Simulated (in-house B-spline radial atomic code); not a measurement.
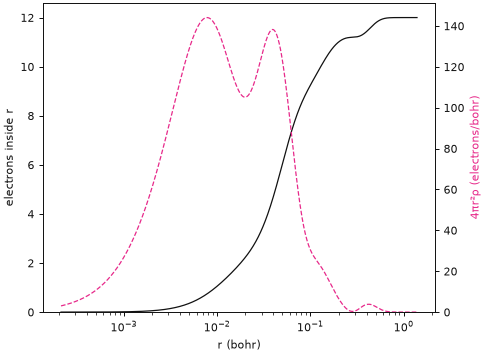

The Am⁸³⁺ ion; electrons: [He] 2s2 2p5 3s2 5d1 (open shells shared over both j by 2j + 1). Method: Dirac-Hartree-Fock, average of configuration, Fermi nucleus, basis-set limit; computed with an in-house B-spline radial code.

```
Z = 95
electrons = 12.0
configuration = [He] 2s2 2p5 3s2 5d1
hamiltonian = dirac
method = hf
spin_polarised = False
nucleus = fermi
rms_radius = 5.9048
mass_number = 243
atomic_mass = 243.061379889
speed_of_light = 137.035999084
```

The plot shows the number of electrons inside radius r (solid) and the radial density 4πr²ρ (dashed).

Q: Read the plot.

Answer: The count levels off at 12 electrons. Half of them lie within 0.0498 bohr, 90 % within 0.177 bohr and 99 % within 0.545 bohr. The radial density has minima at 0.020 and 0.28 bohr, where the count stands at 2.2 and 11.2; these part the shells that the density resolves.

Time and hardware: the calculation behind this took 0.55 s of wall time on one thread (processor not recorded).
